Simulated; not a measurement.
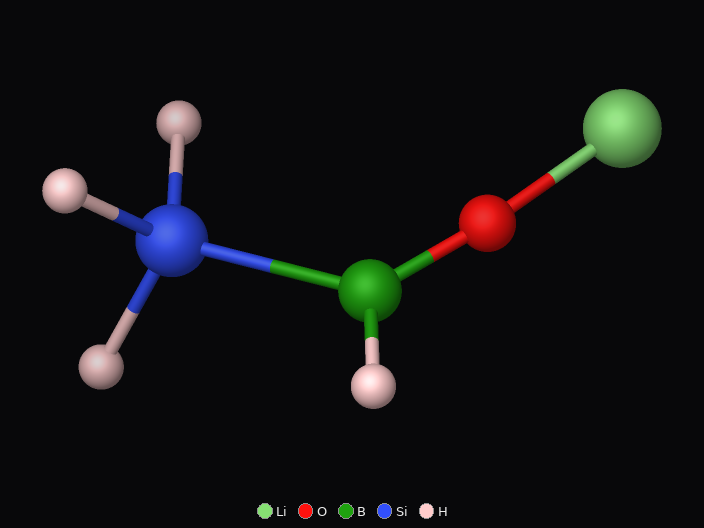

Rendered structure (ball-and-stick style).

Computed geometry: PBE0-D4/def2-TZVP optimisation. No frequency run is at hand to confirm it as a minimum.

**Which formula does it have?**

BH₄LiOSi, 8 atoms: 1 boron, 4 hydrogen, 1 lithium, 1 oxygen and 1 silicon.

**How many atoms are distinct by symmetry?**

7: 1 Li, 1 O, 1 B, 1 Si, 1 H, 1 H, 2 H.

**What is the point group of this geometry?**

Cs.

The parts below concern this one geometry. Atoms keep their numbers from picture to picture.

### Shape

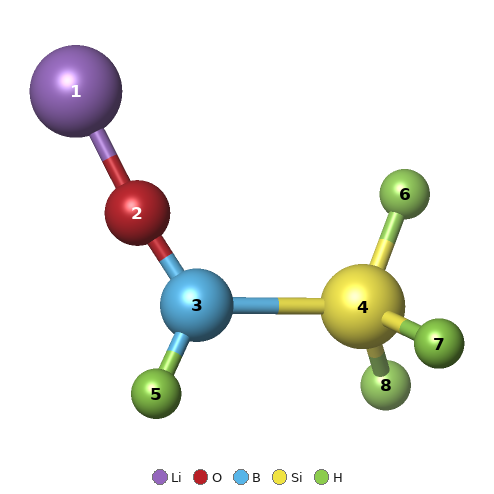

Numbered structure. No frequency run is at hand to confirm it as a minimum.

Give the bond lengths.

| bond | length (Å) |
| --- | --- |
| Li1–O2 | 1.632 |
| O2–B3 | 1.310 |
| B3–Si4 | 2.058 |
| B3–H5 | 1.222 |
| Si4–H6 | 1.499 |
| Si4–H7 | 1.498 |
| Si4–H8 | 1.498 |

### Electronic properties

No frequency run is at hand to confirm it as a minimum. Properties computed with RKS PBE0-D4/def2-TZVPP.

Computed properties:

- HOMO energy (Kohn–Sham orbital): −5.53 eV
- LUMO energy (Kohn–Sham orbital): −1.37 eV
- HOMO–LUMO gap: 4.16 eV
- dispersion correction: −11.1 kJ/mol

### Dipole moment

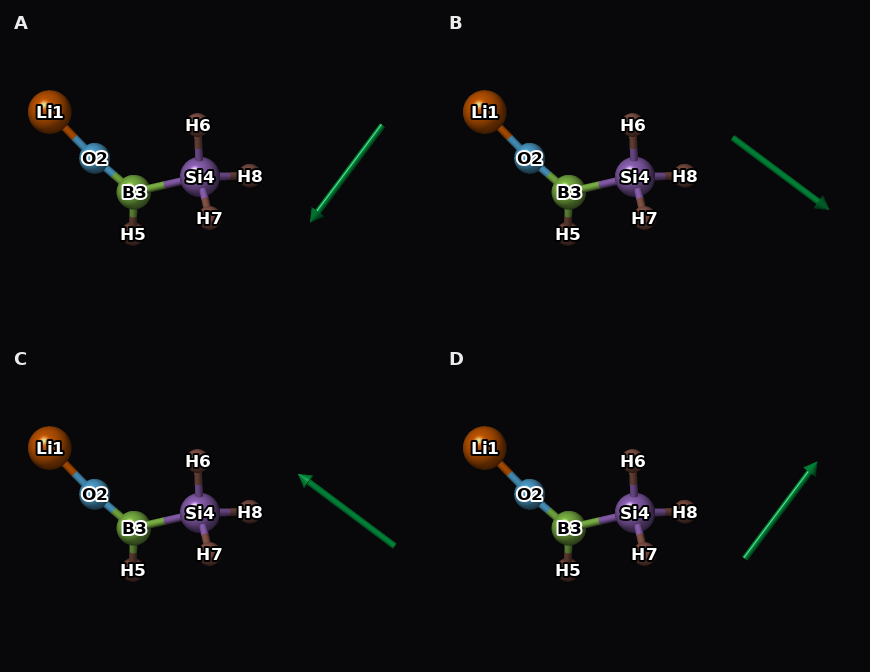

The same molecule four times, each with an arrow. No frequency run is at hand to confirm it as a minimum. Properties computed with RKS PBE0-D4/def2-TZVP.

**Which arrow points along the dipole moment, from the negative to the positive end?**

C. The dipole moment is 8.30 D; it points from the side of H7, H8 to the side of Li1 (the outermost atoms at the two ends).

### Charges

The questions are on Mulliken charges. No frequency run is at hand to confirm it as a minimum. Level of theory: RKS PBE0-D4/def2-TZVP.

**Which atom carries the highest charge (most positive or least negative)?**

Li1 (0.81 e).

**And the lowest?**

O2 (−0.79 e).

List the Mulliken charges.

| atom | value (e) |
| --- | --- |
| Li1 | 0.81 |
| O2 | −0.79 |
| B3 | 0.24 |
| Si4 | −0.04 |
| H5 | −0.05 |
| H6 | −0.07 |
| H7 | −0.05 |
| H8 | −0.05 |

Mulliken values depend strongly on the basis set and can even reverse the polarity of a bond.

Wall-clock times with 8 atoms in the input: PBE0-D4/def2-TZVPP, 2.7 s; PBE0-D4/def2-TZVP, 44 s. They ran on 2 threads of Arm Neoverse V2. Launch command: `dft run in.yaml --threads 2 --pin off --events-out ev --progress --plain --max-ram 4352MiB`. This isn't a like-for-like benchmark. The hosts were shared, and the program was a development build.
